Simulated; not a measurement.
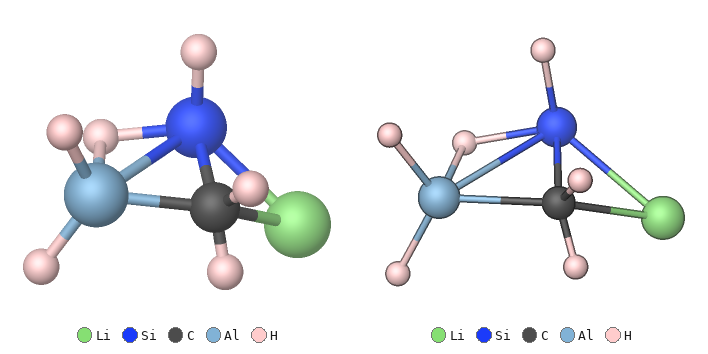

The same structure drawn twice, from different directions.

> Which formula does it have?

CH6AlLiSi, 10 atoms: 1 carbon, 6 hydrogen, 1 aluminium, 1 lithium and 1 silicon.

> How many atoms are distinct by symmetry?

10: 1 Li, 1 Si, 1 C, 1 Al, 1 H, 1 H, 1 H, 1 H, 1 H, 1 H.

> Which point group does it belong to?

C1.

The parts below concern this one geometry. Atoms keep their numbers from picture to picture. Computed geometry: PBE0-D4/def2-TZVP optimisation. No frequency run is at hand to confirm it as a minimum.

### Shape

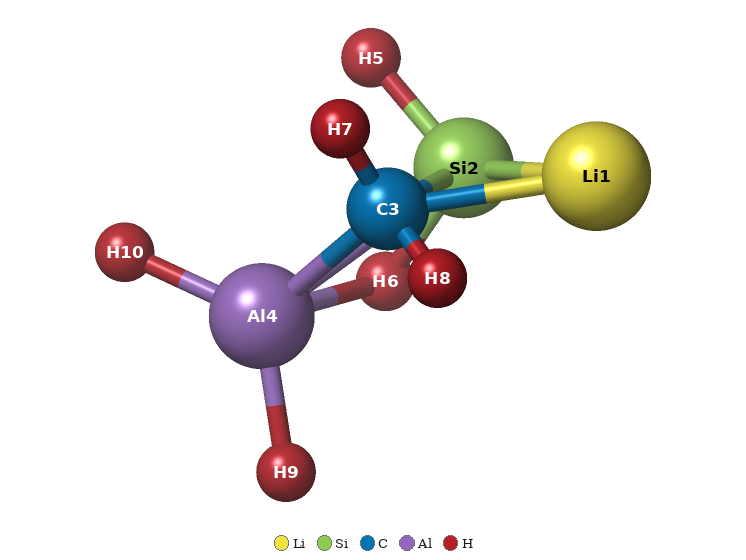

No frequency run is at hand to confirm it as a minimum.

> Which bond is the longest?

Si2–Al4, 2.620 Å.

> What is the dihedral angle C3–Li1–Si2–Al4?

23° in size, that is syn (eclipsed).

### Dipole moment

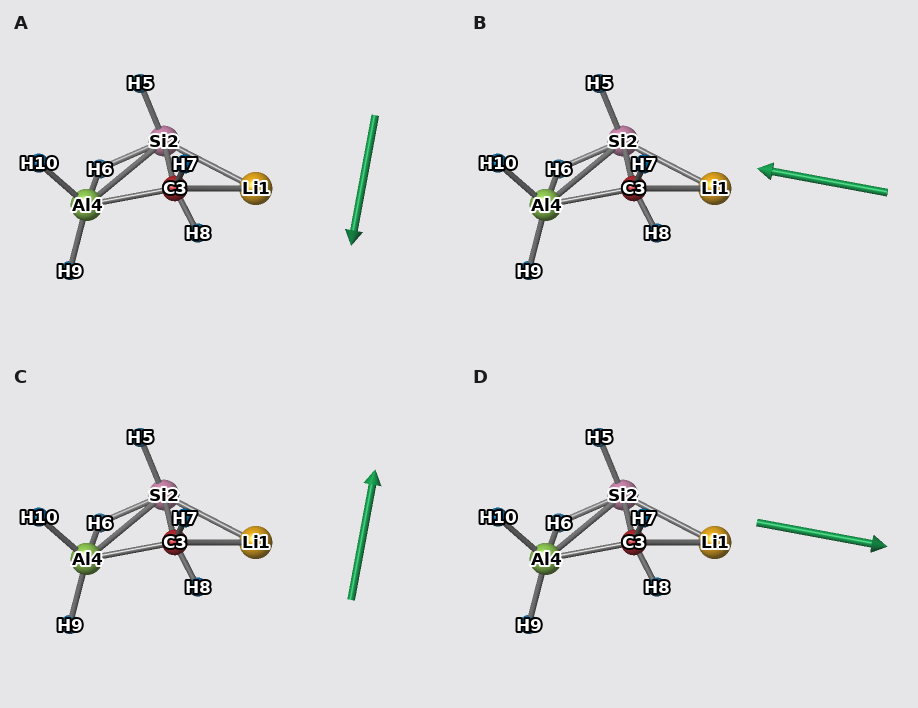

The same molecule four times, each with an arrow. No frequency run is at hand to confirm it as a minimum. Properties computed with RKS PBE0-D4/def2-TZVP.

> Which arrow points along the dipole moment, from the negative to the positive end?

D. The dipole moment is 7.17 D; it points from the side of H10 to the side of Li1 (the outermost atoms at the two ends).

### Charges

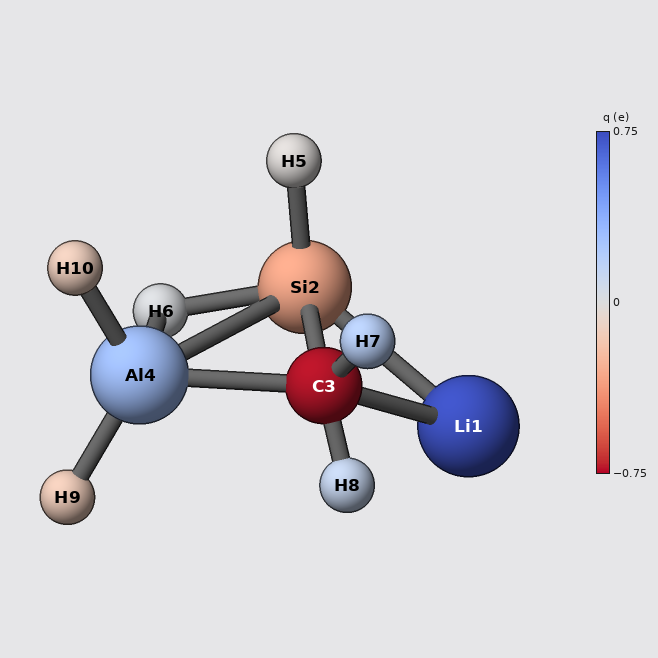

Atoms are coloured by their Mulliken charges. No frequency run is at hand to confirm it as a minimum. Properties computed with RKS PBE0-D4/def2-TZVP.

> Which atom carries the highest charge (most positive or least negative)?

Li1 (0.72 e).

> And the lowest?

C3 (−0.72 e).

List the Mulliken charges.

```csv
atom,value (e)
Li1,0.72
Si2,−0.31
C3,−0.72
Al4,0.27
H5,−0.02
H6,0.02
H7,0.18
H8,0.11
H9,−0.13
H10,−0.12
```

### Electronic properties

No frequency run is at hand to confirm it as a minimum. Properties computed with RKS PBE0-D4/def2-TZVPP.

> What is the LUMO energy (Kohn–Sham orbital)?

−1.49 eV.

> Estimate the dispersion correction.

−18.5 kJ/mol.

> Estimate the HOMO energy (Kohn–Sham orbital).

−5.60 eV.

Mulliken values depend strongly on the basis set and can even reverse the polarity of a bond.

Wall times with 10 atoms in the input: PBE0-D4/def2-TZVPP, 3.9 s; PBE0-D4/def2-TZVP relaxation, 53 s. They ran on 2 threads of Arm Neoverse V2. Launch command: `dft run in.yaml --threads 2 --pin off --events-out ev --progress --plain --max-ram 4352MiB`. Each time covers all that its run computed. The hosts were shared with other jobs. The program was a development build.
